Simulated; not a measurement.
**Molecular dynamics, with input and output: AlHClF3 (part 1 of 5)**

- system: AlHClF3
- method: RKS PBE0-D4/def2-mTZVP

It belongs to a series of runs on one base structure; here: dynamics from the highest image of the converged band. Figures and captions count atoms from 1; the log counts them from 0 in places.

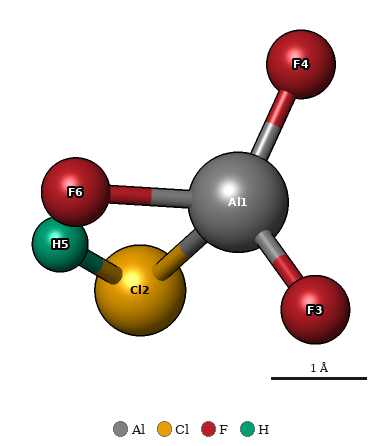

Fig. 1: The input geometry (ball-and-stick view, seen at a tilt; atoms are numbered from 1 in the order of the input). Sticks mark near contacts.

Input
```yaml
crystal:
  periodic: [false, false, false]
  atoms:
    - { symbol: Al, position_ang: [-0.396601, 0.393983, -0.239591] }
    - { symbol: Cl, position_ang: [-0.077802, -1.612737, 0.838786] }
    - { symbol: F, position_ang: [-0.897425, 0.165482, -1.779569] }
    - { symbol: F, position_ang: [-1.104114, 1.490714, 0.745925] }
    - { symbol: H, position_ang: [1.113876, -0.775839, 0.499077] }
    - { symbol: F, position_ang: [1.361965, 0.338397, -0.064629] }
basis:
  gaussian: { orbitals: def2-mTZVP }
hamiltonian:
  xc: pbe0
  dispersion: d4
md:
  timestep: 0.5
  n_steps: 200
  ensemble: nve
  temperature: 100.0
  initial_velocities: maxwell_boltzmann
  seed: 6594
```

Machine: 2 threads of Intel Xeon (Sapphire Rapids), 16 GiB of memory available, shared host.

Command:
```bash
dft run input.yaml --threads 2 --pin off --max-ram 3072MiB --backend cpu --events-out ev --progress --plain --runs-dir out
```

The program's output
```
Engine: dft, x86_64-unknown-linux-gnu
Functional definition: PBE0
  parameter a = 0.25
  parameter kappa = 0.804
  parameter beta = 0.06672455060314922
  exchange = (1 - a)*pbe_x(kappa = kappa, mu = beta*pi^2/3) + a*exact_x
  correlation = pbe_c(beta = beta)
948 factors; integrals over basis functions are off by at most 4.2e-4 eV
mean field evaluation 1: about -27276.5032 eV, gradient 6.0e1 eV
mean field evaluation 2: about -27268.7217 eV, gradient 9.8e1 eV
mean field evaluation 4: about -27281.4324 eV, gradient 1.5e0 eV
mean field evaluation 8: about -27281.4773 eV, gradient 4.8e-2 eV
mean field -27281.47729465 eV, -1002.5757985290 hartree, gradient 4.9e-5 eV, S^2 0.000000; 0 other end points of the search recorded, 0 dependent functions left out
the calculation of the forces begins
reference -27281.47732531 eV, -1002.5757996558 hartree; 29, 29 occupied and 75, 75 virtual orbitals, 948 factors
md step     0: t =     0.00 fs  T =   100.0 K  F+E_penalty+E_count = -27281.57572156 eV  E_kin = 0.051704 eV  conserved = -27281.52401756 eV  (25 SCF iters)
these checks for a lower state are left out or cut short: starts, cluster_reference, orbital_swaps, neighbouring_geometries, increment
948 factors; integrals over basis functions are off by at most 4.2e-4 eV
mean field evaluation 16: about -27281.4364 eV, gradient 3.9e-1 eV
mean field -27281.47707133 eV, -1002.5757903221 hartree, gradient 2.0e-5 eV, S^2 0.000000; 0 other end points of the search recorded, 0 dependent functions left out
the calculation of the forces begins
reference -27281.47710200 eV, -1002.5757914490 hartree; 29, 29 occupied and 75, 75 virtual orbitals, 948 factors
md step     1: t =     0.50 fs  T =    99.6 K  F+E_penalty+E_count = -27281.57553351 eV  E_kin = 0.051516 eV  conserved = -27281.52401745 eV  (23 SCF iters)
[... from here on the SCF iterations and repeated set-up lines of each step are left out, up to the last step ...]
md step     2: t =     1.00 fs  T =    98.6 K  F+E_penalty+E_count = -27281.57499487 eV  E_kin = 0.050978 eV  conserved = -27281.52401654 eV  (23 SCF iters)
md step     3: t =     1.50 fs  T =    96.9 K  F+E_penalty+E_count = -27281.57412027 eV  E_kin = 0.050105 eV  conserved = -27281.52401505 eV  (23 SCF iters)
md step     4: t =     2.00 fs  T =    94.6 K  F+E_penalty+E_count = -27281.57293409 eV  E_kin = 0.048921 eV  conserved = -27281.52401304 eV  (23 SCF iters)
md step     5: t =     2.50 fs  T =    91.8 K  F+E_penalty+E_count = -27281.57146941 eV  E_kin = 0.047459 eV  conserved = -27281.52401057 eV  (23 SCF iters)
md step     6: t =     3.00 fs  T =    88.5 K  F+E_penalty+E_count = -27281.56976624 eV  E_kin = 0.045759 eV  conserved = -27281.52400769 eV  (23 SCF iters)
md step     7: t =     3.50 fs  T =    84.8 K  F+E_penalty+E_count = -27281.56786997 eV  E_kin = 0.043865 eV  conserved = -27281.52400471 eV  (23 SCF iters)
md step     8: t =     4.00 fs  T =    80.9 K  F+E_penalty+E_count = -27281.56582891 eV  E_kin = 0.041827 eV  conserved = -27281.52400164 eV  (23 SCF iters)
md step     9: t =     4.50 fs  T =    76.8 K  F+E_penalty+E_count = -27281.56369263 eV  E_kin = 0.039694 eV  conserved = -27281.52399862 eV  (23 SCF iters)
md step    10: t =     5.00 fs  T =    72.6 K  F+E_penalty+E_count = -27281.56151007 eV  E_kin = 0.037514 eV  conserved = -27281.52399573 eV  (23 SCF iters)
md step    11: t =     5.50 fs  T =    68.3 K  F+E_penalty+E_count = -27281.55932804 eV  E_kin = 0.035335 eV  conserved = -27281.52399304 eV  (23 SCF iters)
md step    12: t =     6.00 fs  T =    64.2 K  F+E_penalty+E_count = -27281.55718989 eV  E_kin = 0.033199 eV  conserved = -27281.52399063 eV  (23 SCF iters)
md step    13: t =     6.50 fs  T =    60.2 K  F+E_penalty+E_count = -27281.55513458 eV  E_kin = 0.031146 eV  conserved = -27281.52398852 eV  (23 SCF iters)
md step    14: t =     7.00 fs  T =    56.5 K  F+E_penalty+E_count = -27281.55319607 eV  E_kin = 0.029209 eV  conserved = -27281.52398668 eV  (23 SCF iters)
md step    15: t =     7.50 fs  T =    53.0 K  F+E_penalty+E_count = -27281.55140334 eV  E_kin = 0.027418 eV  conserved = -27281.52398521 eV  (23 SCF iters)
md step    16: t =     8.00 fs  T =    49.9 K  F+E_penalty+E_count = -27281.54978009 eV  E_kin = 0.025796 eV  conserved = -27281.52398403 eV  (23 SCF iters)
md step    17: t =     8.50 fs  T =    47.1 K  F+E_penalty+E_count = -27281.54834537 eV  E_kin = 0.024362 eV  conserved = -27281.52398312 eV  (23 SCF iters)
md step    18: t =     9.00 fs  T =    44.7 K  F+E_penalty+E_count = -27281.54711403 eV  E_kin = 0.023132 eV  conserved = -27281.52398243 eV  (24 SCF iters)
md step    19: t =     9.50 fs  T =    42.8 K  F+E_penalty+E_count = -27281.54609741 eV  E_kin = 0.022115 eV  conserved = -27281.52398194 eV  (24 SCF iters)
md step    20: t =    10.00 fs  T =    41.2 K  F+E_penalty+E_count = -27281.54530415 eV  E_kin = 0.021322 eV  conserved = -27281.52398177 eV  (24 SCF iters)
md step    21: t =    10.50 fs  T =    40.1 K  F+E_penalty+E_count = -27281.54474019 eV  E_kin = 0.020759 eV  conserved = -27281.52398155 eV  (27 SCF iters)
md step    22: t =    11.00 fs  T =    39.5 K  F+E_penalty+E_count = -27281.54441023 eV  E_kin = 0.020429 eV  conserved = -27281.52398132 eV  (24 SCF iters)
md step    23: t =    11.50 fs  T =    39.3 K  F+E_penalty+E_count = -27281.54431788 eV  E_kin = 0.020337 eV  conserved = -27281.52398130 eV  (24 SCF iters)
md step    24: t =    12.00 fs  T =    39.6 K  F+E_penalty+E_count = -27281.54446548 eV  E_kin = 0.020484 eV  conserved = -27281.52398135 eV  (24 SCF iters)
md step    25: t =    12.50 fs  T =    40.4 K  F+E_penalty+E_count = -27281.54485456 eV  E_kin = 0.020873 eV  conserved = -27281.52398149 eV  (23 SCF iters)
md step    26: t =    13.00 fs  T =    41.6 K  F+E_penalty+E_count = -27281.54548577 eV  E_kin = 0.021504 eV  conserved = -27281.52398174 eV  (23 SCF iters)
md step    27: t =    13.50 fs  T =    43.3 K  F+E_penalty+E_count = -27281.54635869 eV  E_kin = 0.022377 eV  conserved = -27281.52398210 eV  (23 SCF iters)
md step    28: t =    14.00 fs  T =    45.4 K  F+E_penalty+E_count = -27281.54747164 eV  E_kin = 0.023489 eV  conserved = -27281.52398257 eV  (23 SCF iters)
md step    29: t =    14.50 fs  T =    48.0 K  F+E_penalty+E_count = -27281.54882155 eV  E_kin = 0.024838 eV  conserved = -27281.52398317 eV  (23 SCF iters)
md step    30: t =    15.00 fs  T =    51.1 K  F+E_penalty+E_count = -27281.55040381 eV  E_kin = 0.026420 eV  conserved = -27281.52398388 eV  (23 SCF iters)
md step    31: t =    15.50 fs  T =    54.6 K  F+E_penalty+E_count = -27281.55221222 eV  E_kin = 0.028228 eV  conserved = -27281.52398469 eV  (24 SCF iters)
md step    32: t =    16.00 fs  T =    58.5 K  F+E_penalty+E_count = -27281.55423900 eV  E_kin = 0.030254 eV  conserved = -27281.52398550 eV  (24 SCF iters)
md step    33: t =    16.50 fs  T =    62.8 K  F+E_penalty+E_count = -27281.55647522 eV  E_kin = 0.032489 eV  conserved = -27281.52398644 eV  (24 SCF iters)
md step    34: t =    17.00 fs  T =    67.5 K  F+E_penalty+E_count = -27281.55891043 eV  E_kin = 0.034923 eV  conserved = -27281.52398743 eV  (24 SCF iters)
md step    35: t =    17.50 fs  T =    72.6 K  F+E_penalty+E_count = -27281.56153309 eV  E_kin = 0.037545 eV  conserved = -27281.52398844 eV  (24 SCF iters)
md step    36: t =    18.00 fs  T =    78.0 K  F+E_penalty+E_count = -27281.56433039 eV  E_kin = 0.040341 eV  conserved = -27281.52398949 eV  (25 SCF iters)
md step    37: t =    18.50 fs  T =    83.7 K  F+E_penalty+E_count = -27281.56728802 eV  E_kin = 0.043297 eV  conserved = -27281.52399058 eV  (24 SCF iters)
md step    38: t =    19.00 fs  T =    89.7 K  F+E_penalty+E_count = -27281.57038987 eV  E_kin = 0.046398 eV  conserved = -27281.52399185 eV  (24 SCF iters)
md step    39: t =    19.50 fs  T =    96.0 K  F+E_penalty+E_count = -27281.57361721 eV  E_kin = 0.049624 eV  conserved = -27281.52399314 eV  (24 SCF iters)
md step    40: t =    20.00 fs  T =   102.4 K  F+E_penalty+E_count = -27281.57694885 eV  E_kin = 0.052954 eV  conserved = -27281.52399456 eV  (24 SCF iters)
md step    41: t =    20.50 fs  T =   109.0 K  F+E_penalty+E_count = -27281.58036074 eV  E_kin = 0.056365 eV  conserved = -27281.52399606 eV  (24 SCF iters)
md step    42: t =    21.00 fs  T =   115.7 K  F+E_penalty+E_count = -27281.58382671 eV  E_kin = 0.059829 eV  conserved = -27281.52399758 eV  (24 SCF iters)
md step    43: t =    21.50 fs  T =   122.5 K  F+E_penalty+E_count = -27281.58731981 eV  E_kin = 0.063321 eV  conserved = -27281.52399899 eV  (24 SCF iters)
md step    44: t =    22.00 fs  T =   129.2 K  F+E_penalty+E_count = -27281.59081448 eV  E_kin = 0.066814 eV  conserved = -27281.52400014 eV  (27 SCF iters)
md step    45: t =    22.50 fs  T =   135.9 K  F+E_penalty+E_count = -27281.59428949 eV  E_kin = 0.070289 eV  conserved = -27281.52400092 eV  (25 SCF iters)
md step    46: t =    23.00 fs  T =   142.6 K  F+E_penalty+E_count = -27281.59773071 eV  E_kin = 0.073730 eV  conserved = -27281.52400100 eV  (24 SCF iters)
md step    47: t =    23.50 fs  T =   149.2 K  F+E_penalty+E_count = -27281.60113449 eV  E_kin = 0.077134 eV  conserved = -27281.52400033 eV  (24 SCF iters)
md step    48: t =    24.00 fs  T =   155.7 K  F+E_penalty+E_count = -27281.60450926 eV  E_kin = 0.080510 eV  conserved = -27281.52399885 eV  (24 SCF iters)
md step    49: t =    24.50 fs  T =   162.2 K  F+E_penalty+E_count = -27281.60787639 eV  E_kin = 0.083880 eV  conserved = -27281.52399673 eV  (24 SCF iters)
md step    50: t =    25.00 fs  T =   168.8 K  F+E_penalty+E_count = -27281.61126858 eV  E_kin = 0.087274 eV  conserved = -27281.52399412 eV  (24 SCF iters)
md step    51: t =    25.50 fs  T =   175.5 K  F+E_penalty+E_count = -27281.61472692 eV  E_kin = 0.090736 eV  conserved = -27281.52399132 eV  (24 SCF iters)
md step    52: t =    26.00 fs  T =   182.4 K  F+E_penalty+E_count = -27281.61829594 eV  E_kin = 0.094307 eV  conserved = -27281.52398877 eV  (24 SCF iters)
md step    53: t =    26.50 fs  T =   189.6 K  F+E_penalty+E_count = -27281.62201757 eV  E_kin = 0.098031 eV  conserved = -27281.52398675 eV  (24 SCF iters)
md step    54: t =    27.00 fs  T =   197.2 K  F+E_penalty+E_count = -27281.62592530 eV  E_kin = 0.101940 eV  conserved = -27281.52398577 eV  (24 SCF iters)
md step    55: t =    27.50 fs  T =   205.1 K  F+E_penalty+E_count = -27281.63003838 eV  E_kin = 0.106053 eV  conserved = -27281.52398581 eV  (24 SCF iters)
md step    56: t =    28.00 fs  T =   213.5 K  F+E_penalty+E_count = -27281.63435920 eV  E_kin = 0.110372 eV  conserved = -27281.52398696 eV  (25 SCF iters)
md step    57: t =    28.50 fs  T =   222.2 K  F+E_penalty+E_count = -27281.63887274 eV  E_kin = 0.114884 eV  conserved = -27281.52398903 eV  (25 SCF iters)
md step    58: t =    29.00 fs  T =   231.2 K  F+E_penalty+E_count = -27281.64354975 eV  E_kin = 0.119558 eV  conserved = -27281.52399162 eV  (24 SCF iters)
md step    59: t =    29.50 fs  T =   240.5 K  F+E_penalty+E_count = -27281.64835313 eV  E_kin = 0.124359 eV  conserved = -27281.52399407 eV  (24 SCF iters)
md step    60: t =    30.00 fs  T =   250.0 K  F+E_penalty+E_count = -27281.65324696 eV  E_kin = 0.129251 eV  conserved = -27281.52399596 eV  (24 SCF iters)
md step    61: t =    30.50 fs  T =   259.6 K  F+E_penalty+E_count = -27281.65820502 eV  E_kin = 0.134208 eV  conserved = -27281.52399668 eV  (24 SCF iters)
md step    62: t =    31.00 fs  T =   269.3 K  F+E_penalty+E_count = -27281.66321819 eV  E_kin = 0.139222 eV  conserved = -27281.52399620 eV  (24 SCF iters)
md step    63: t =    31.50 fs  T =   279.1 K  F+E_penalty+E_count = -27281.66829658 eV  E_kin = 0.144302 eV  conserved = -27281.52399482 eV  (24 SCF iters)
md step    64: t =    32.00 fs  T =   289.1 K  F+E_penalty+E_count = -27281.67346577 eV  E_kin = 0.149473 eV  conserved = -27281.52399285 eV  (24 SCF iters)
md step    65: t =    32.50 fs  T =   299.3 K  F+E_penalty+E_count = -27281.67875843 eV  E_kin = 0.154767 eV  conserved = -27281.52399127 eV  (23 SCF iters)
md step    66: t =    33.00 fs  T =   309.9 K  F+E_penalty+E_count = -27281.68420112 eV  E_kin = 0.160210 eV  conserved = -27281.52399092 eV  (23 SCF iters)
md step    67: t =    33.50 fs  T =   320.7 K  F+E_penalty+E_count = -27281.68980183 eV  E_kin = 0.165809 eV  conserved = -27281.52399241 eV  (26 SCF iters)
md step    68: t =    34.00 fs  T =   331.8 K  F+E_penalty+E_count = -27281.69554129 eV  E_kin = 0.171546 eV  conserved = -27281.52399577 eV  (24 SCF iters)
md step    69: t =    34.50 fs  T =   343.1 K  F+E_penalty+E_count = -27281.70137184 eV  E_kin = 0.177371 eV  conserved = -27281.52400063 eV  (24 SCF iters)
md step    70: t =    35.00 fs  T =   354.4 K  F+E_penalty+E_count = -27281.70722399 eV  E_kin = 0.183218 eV  conserved = -27281.52400611 eV  (23 SCF iters)
md step    71: t =    35.50 fs  T =   365.6 K  F+E_penalty+E_count = -27281.71301984 eV  E_kin = 0.189009 eV  conserved = -27281.52401117 eV  (23 SCF iters)
md step    72: t =    36.00 fs  T =   376.5 K  F+E_penalty+E_count = -27281.71868900 eV  E_kin = 0.194674 eV  conserved = -27281.52401481 eV  (23 SCF iters)
md step    73: t =    36.50 fs  T =   387.1 K  F+E_penalty+E_count = -27281.72418307 eV  E_kin = 0.200166 eV  conserved = -27281.52401672 eV  (23 SCF iters)
md step    74: t =    37.00 fs  T =   397.4 K  F+E_penalty+E_count = -27281.72948297 eV  E_kin = 0.205466 eV  conserved = -27281.52401665 eV  (23 SCF iters)
md step    75: t =    37.50 fs  T =   407.3 K  F+E_penalty+E_count = -27281.73459969 eV  E_kin = 0.210585 eV  conserved = -27281.52401516 eV  (23 SCF iters)
md step    76: t =    38.00 fs  T =   416.9 K  F+E_penalty+E_count = -27281.73956584 eV  E_kin = 0.215553 eV  conserved = -27281.52401314 eV  (23 SCF iters)
md step    77: t =    38.50 fs  T =   426.3 K  F+E_penalty+E_count = -27281.74442194 eV  E_kin = 0.220410 eV  conserved = -27281.52401151 eV  (23 SCF iters)
md step    78: t =    39.00 fs  T =   435.5 K  F+E_penalty+E_count = -27281.74920079 eV  E_kin = 0.225190 eV  conserved = -27281.52401112 eV  (23 SCF iters)
md step    79: t =    39.50 fs  T =   444.6 K  F+E_penalty+E_count = -27281.75391374 eV  E_kin = 0.229901 eV  conserved = -27281.52401250 eV  (23 SCF iters)
md step    80: t =    40.00 fs  T =   453.6 K  F+E_penalty+E_count = -27281.75854257 eV  E_kin = 0.234527 eV  conserved = -27281.52401567 eV  (23 SCF iters)
md step    81: t =    40.50 fs  T =   462.3 K  F+E_penalty+E_count = -27281.76303907 eV  E_kin = 0.239019 eV  conserved = -27281.52402016 eV  (23 SCF iters)
md step    82: t =    41.00 fs  T =   470.6 K  F+E_penalty+E_count = -27281.76733286 eV  E_kin = 0.243308 eV  conserved = -27281.52402519 eV  (23 SCF iters)
md step    83: t =    41.50 fs  T =   478.3 K  F+E_penalty+E_count = -27281.77134541 eV  E_kin = 0.247316 eV  conserved = -27281.52402941 eV  (23 SCF iters)
md step    84: t =    42.00 fs  T =   485.4 K  F+E_penalty+E_count = -27281.77500842 eV  E_kin = 0.250977 eV  conserved = -27281.52403185 eV  (23 SCF iters)
md step    85: t =    42.50 fs  T =   491.7 K  F+E_penalty+E_count = -27281.77828032 eV  E_kin = 0.254248 eV  conserved = -27281.52403195 eV  (23 SCF iters)
md step    86: t =    43.00 fs  T =   497.3 K  F+E_penalty+E_count = -27281.78115689 eV  E_kin = 0.257127 eV  conserved = -27281.52402951 eV  (23 SCF iters)
md step    87: t =    43.50 fs  T =   502.2 K  F+E_penalty+E_count = -27281.78367323 eV  E_kin = 0.259648 eV  conserved = -27281.52402518 eV  (23 SCF iters)
md step    88: t =    44.00 fs  T =   506.5 K  F+E_penalty+E_count = -27281.78589469 eV  E_kin = 0.261875 eV  conserved = -27281.52402009 eV  (23 SCF iters, 3 dispersion substeps)
md step    89: t =    44.50 fs  T =   510.4 K  F+E_penalty+E_count = -27281.78789944 eV  E_kin = 0.263884 eV  conserved = -27281.52401547 eV  (23 SCF iters, 3 dispersion substeps)
md step    90: t =    45.00 fs  T =   514.0 K  F+E_penalty+E_count = -27281.78975814 eV  E_kin = 0.265746 eV  conserved = -27281.52401253 eV  (26 SCF iters, 3 dispersion substeps)
md step    91: t =    45.50 fs  T =   517.4 K  F+E_penalty+E_count = -27281.79151579 eV  E_kin = 0.267504 eV  conserved = -27281.52401193 eV  (23 SCF iters, 3 dispersion substeps)
md step    92: t =    46.00 fs  T =   520.6 K  F+E_penalty+E_count = -27281.79318266 eV  E_kin = 0.269169 eV  conserved = -27281.52401338 eV  (23 SCF iters, 3 dispersion substeps)
md step    93: t =    46.50 fs  T =   523.6 K  F+E_penalty+E_count = -27281.79473708 eV  E_kin = 0.270721 eV  conserved = -27281.52401606 eV  (23 SCF iters, 3 dispersion substeps)
md step    94: t =    47.00 fs  T =   526.3 K  F+E_penalty+E_count = -27281.79613840 eV  E_kin = 0.272120 eV  conserved = -27281.52401873 eV  (23 SCF iters, 3 dispersion substeps)
md step    95: t =    47.50 fs  T =   528.6 K  F+E_penalty+E_count = -27281.79734596 eV  E_kin = 0.273326 eV  conserved = -27281.52402025 eV  (23 SCF iters, 3 dispersion substeps)
md step    96: t =    48.00 fs  T =   530.6 K  F+E_penalty+E_count = -27281.79833731 eV  E_kin = 0.274318 eV  conserved = -27281.52401979 eV  (23 SCF iters, 3 dispersion substeps)
md step    97: t =    48.50 fs  T =   532.1 K  F+E_penalty+E_count = -27281.79912022 eV  E_kin = 0.275103 eV  conserved = -27281.52401723 eV  (23 SCF iters)
md step    98: t =    49.00 fs  T =   533.3 K  F+E_penalty+E_count = -27281.79973457 eV  E_kin = 0.275721 eV  conserved = -27281.52401319 eV  (23 SCF iters)
md step    99: t =    49.50 fs  T =   534.3 K  F+E_penalty+E_count = -27281.80024379 eV  E_kin = 0.276235 eV  conserved = -27281.52400855 eV  (23 SCF iters)
md step   100: t =    50.00 fs  T =   535.2 K  F+E_penalty+E_count = -27281.80071958 eV  E_kin = 0.276715 eV  conserved = -27281.52400460 eV  (23 SCF iters)
md step   101: t =    50.50 fs  T =   536.2 K  F+E_penalty+E_count = -27281.80122301 eV  E_kin = 0.277221 eV  conserved = -27281.52400238 eV  (23 SCF iters)
md step   102: t =    51.00 fs  T =   537.3 K  F+E_penalty+E_count = -27281.80178806 eV  E_kin = 0.277786 eV  conserved = -27281.52400239 eV  (23 SCF iters)
md step   103: t =    51.50 fs  T =   538.5 K  F+E_penalty+E_count = -27281.80241210 eV  E_kin = 0.278407 eV  conserved = -27281.52400482 eV  (23 SCF iters)
md step   104: t =    52.00 fs  T =   539.7 K  F+E_penalty+E_count = -27281.80305453 eV  E_kin = 0.279045 eV  conserved = -27281.52400907 eV  (23 SCF iters)
md step   105: t =    52.50 fs  T =   540.8 K  F+E_penalty+E_count = -27281.80364549 eV  E_kin = 0.279631 eV  conserved = -27281.52401414 eV  (23 SCF iters)
md step   106: t =    53.00 fs  T =   541.7 K  F+E_penalty+E_count = -27281.80410197 eV  E_kin = 0.280083 eV  conserved = -27281.52401884 eV  (23 SCF iters)
md step   107: t =    53.50 fs  T =   542.2 K  F+E_penalty+E_count = -27281.80434742 eV  E_kin = 0.280325 eV  conserved = -27281.52402193 eV  (23 SCF iters)
md step   108: t =    54.00 fs  T =   542.1 K  F+E_penalty+E_count = -27281.80433055 eV  E_kin = 0.280308 eV  conserved = -27281.52402266 eV  (23 SCF iters)
md step   109: t =    54.50 fs  T =   541.6 K  F+E_penalty+E_count = -27281.80403724 eV  E_kin = 0.280016 eV  conserved = -27281.52402091 eV  (23 SCF iters)
md step   110: t =    55.00 fs  T =   540.5 K  F+E_penalty+E_count = -27281.80349242 eV  E_kin = 0.279475 eV  conserved = -27281.52401728 eV  (23 SCF iters)
md step   111: t =    55.50 fs  T =   539.1 K  F+E_penalty+E_count = -27281.80275074 eV  E_kin = 0.278738 eV  conserved = -27281.52401294 eV  (23 SCF iters)
md step   112: t =    56.00 fs  T =   537.4 K  F+E_penalty+E_count = -27281.80187823 eV  E_kin = 0.277869 eV  conserved = -27281.52400920 eV  (23 SCF iters)
```

Cost: the PBE0-D4/def2-mTZVP dynamics run behind this (6 atoms in its input) needed 5.9 min (wall time) on 2 threads of Intel Xeon Platinum 8488C (Sapphire Rapids). The machine was shared, and the program was a development build.
